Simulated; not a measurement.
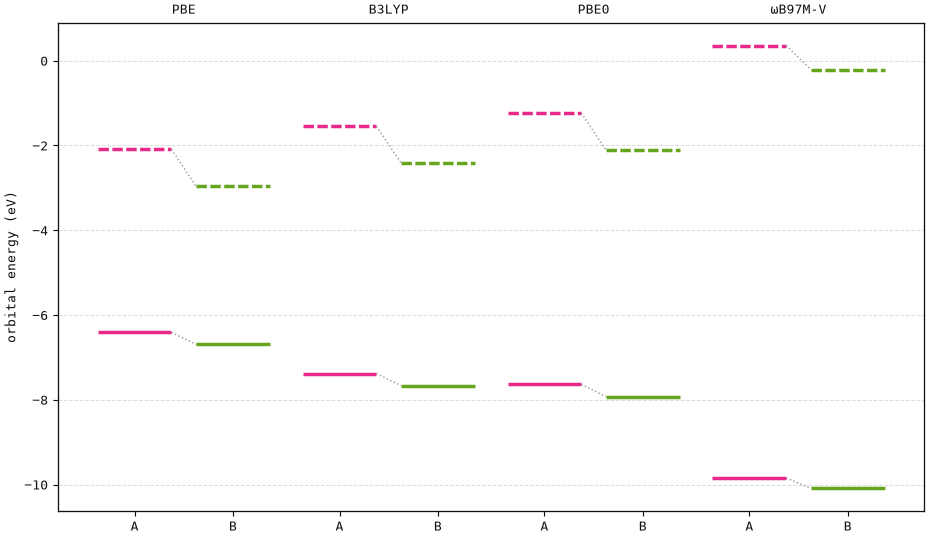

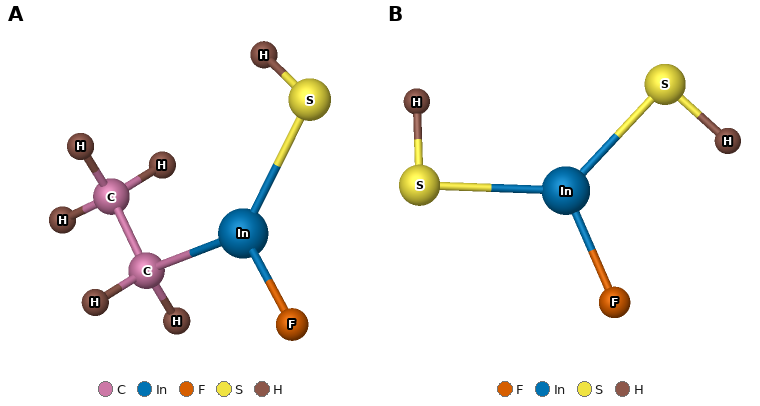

One change: A, C₂H₆FInS (SMILES C[CH2][In]([F])[SH]), becomes B, InH₂S₂F (SMILES [F][In]([SH])[SH]). C₂H₅ on In is replaced by SH. HOMO (solid) and LUMO (dashed) computed in def2-TZVPP at PBE0-D4/def2-TZVP geometries, both minima by their frequencies, gas phase. Empty levels above zero depend strongly on the basis.

What does the change do to HOMO and LUMO?

PBE: the HOMO falls by 0.28 eV, the LUMO falls by 0.87 eV, and the separation goes from 4.32 to 3.73 eV. B3LYP: the HOMO falls by 0.28 eV, the LUMO falls by 0.86 eV, and the separation goes from 5.84 to 5.26 eV. PBE0: the HOMO falls by 0.29 eV, the LUMO falls by 0.87 eV, and the separation goes from 6.40 to 5.82 eV. ωB97M-V: the HOMO falls by 0.25 eV, the LUMO falls by 0.57 eV, and the separation goes from 10.20 to 9.88 eV.

Do the functionals agree on the effect?

They agree on the direction for both levels; the HOMO shift lies between −0.29 and −0.25 eV and the LUMO shift between −0.87 and −0.57 eV, while the separations themselves differ by up to 6.2 eV between functionals.

Caveats: core potentials past krypton; spin-orbit coupling is left out, and with In it can shift these values; one conformer of each flexible molecule.
